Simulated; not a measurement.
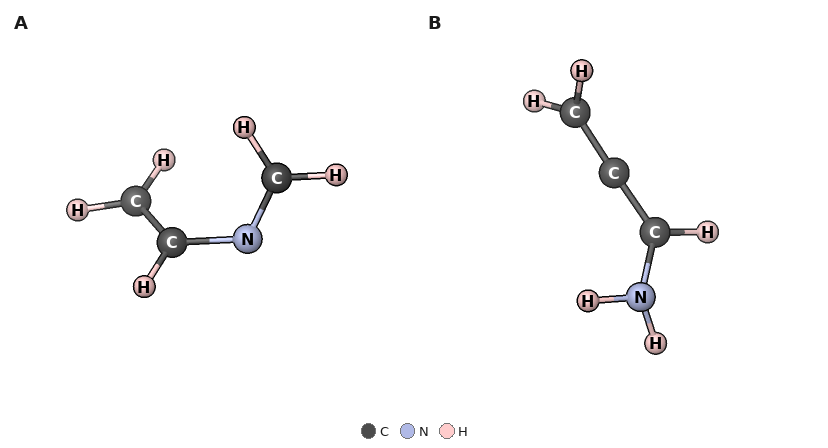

2 stationary structures of one formula. Geometries: PBE0-D4/def2-TZVP. Electronic energies: RHF-CCSD(T) (frozen core)/def2-TZVPP, without zero-point energy. No frequency run is at hand to confirm each as a minimum. Each is one conformer, not always the lowest.

**Which structure is the most stable?**

A is lowest; B lies 9.8 kcal/mol above it.

Of two timed runs behind this (CCSD(T)/def2-TZVPP; inputs of 9 atoms), the shorter took 59 s of wall time and the longer 63 s, on 2 threads of Arm Neoverse V2. The hosts were shared, and the program was a development build.
